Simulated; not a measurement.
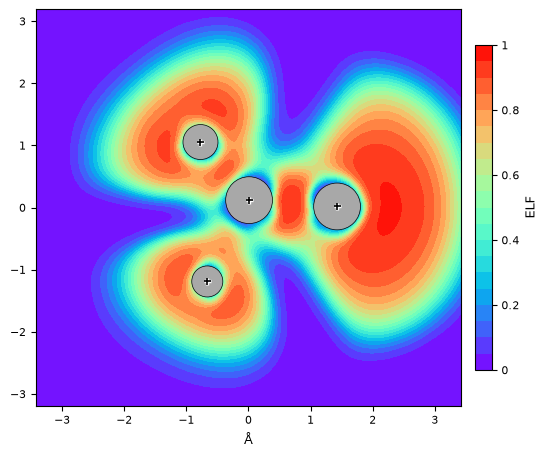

The electron localisation function on a plane through atoms (crosses mark nuclei in the plane; grey discs cover the cores).

Theory: isolated molecule in a Gaussian basis; Kohn-Sham density functional theory, functional PBE0.

Candidates:
A. C₂FO (SMILES [C]=C([O-])F) (charge −1, triplet)
B. CH₆FInSi (SMILES [CH3][In]([F])[SiH3])
C. CHGaO₂ (SMILES C1=[O+][Ga-2]=[O+]1)

Question: Which candidate gave the map?

Answer: Candidate A: C₂FO on the molecular plane, which holds C, F and O. C–O (1.22 Å): the ELF peaks at about 0.85 between the atoms; a multiple bond. C–C (1.42 Å): the ELF peaks at about 0.95 between the atoms; a covalent bond.

Time and hardware: 3 timed runs behind this (inputs of 4 to 10 atoms) needed 9.9 to 16 s of wall time each, on 1 to 2 threads of Intel Xeon at 2.5 GHz (Skylake/Cascade Lake). The hosts were shared, and the program was a development build.
